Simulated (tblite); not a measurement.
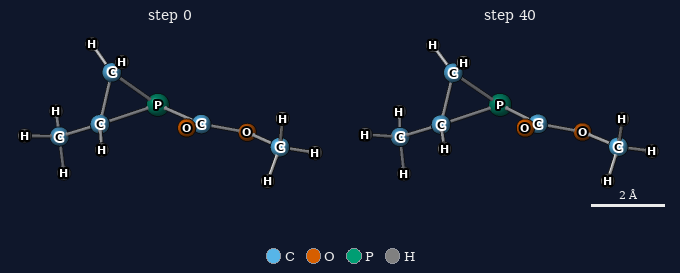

The structure of C5H9O2P before (left) and after (right) a relaxation, at one scale.

Style: ball-and-stick. Shown at a tilt.

All numbers below come from tblite, GFN2-xTB geometry optimisation, gas phase. 

Q: Describe what moved and what it gained.

A: After 40 geometry steps the energy has fallen by 0.223 eV. The atom that moves furthest after the best rigid fit is an H atom (0.19 Å). By element the largest moves are H 0.19 Å, O 0.15 Å, C 0.14 Å, P 0.07 Å. Some distances before and after: C–P 1.825 → 1.871 Å, C–O 1.357 → 1.329 Å, C–C 1.481 → 1.506 Å, C–P 1.837 → 1.857 Å. Bond angles that change, for instance: O–C–P 118.2° → 127.2°, O–C–P 114.9° → 107.2°, C–P–C 101.9° → 96.1°.

The GFN2-xTB geometry optimisation behind this (17 atoms in its input) took 0.41 s on one thread of Arm Neoverse N1, with a peak memory of 0.18 GiB. The host was shared with other jobs, which can slow a run.
